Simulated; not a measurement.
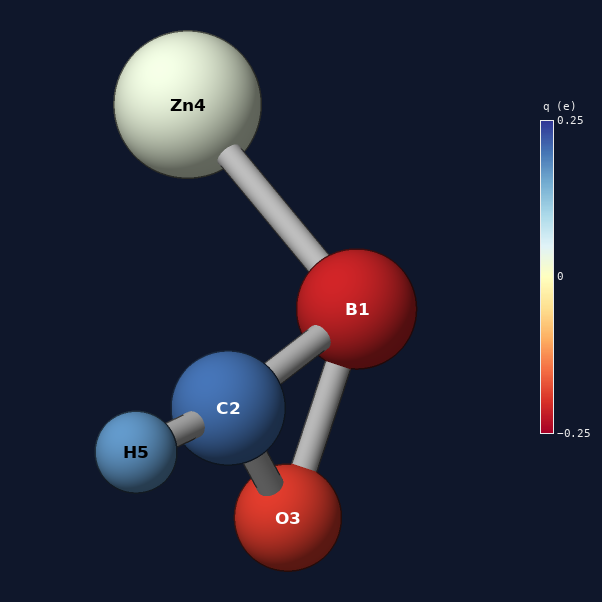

Atoms are coloured by their Mulliken charges. The computed structure is the end point of a PBE0-D4/def2-TZVP optimisation. No frequency run is at hand to confirm it as a minimum. Method: RKS PBE0-D4/def2-TZVP.

> Which atom carries the highest charge (most positive or least negative)?

C2 (0.20 e).

> And the lowest?

B1 (−0.21 e).

List the Mulliken charges.

```json
{"atom": "B1", "value (e)": "−0.21"}
{"atom": "C2", "value (e)": "0.20"}
{"atom": "O3", "value (e)": "−0.19"}
{"atom": "Zn4", "value (e)": "0.03"}
{"atom": "H5", "value (e)": "0.17"}
```

Mulliken values depend strongly on the basis set and can even reverse the polarity of a bond.

The PBE0-D4/def2-TZVP run behind this (5 atoms in its input) took 46 s on 2 threads of Arm Neoverse V1. The host was shared, and the program was a development build.
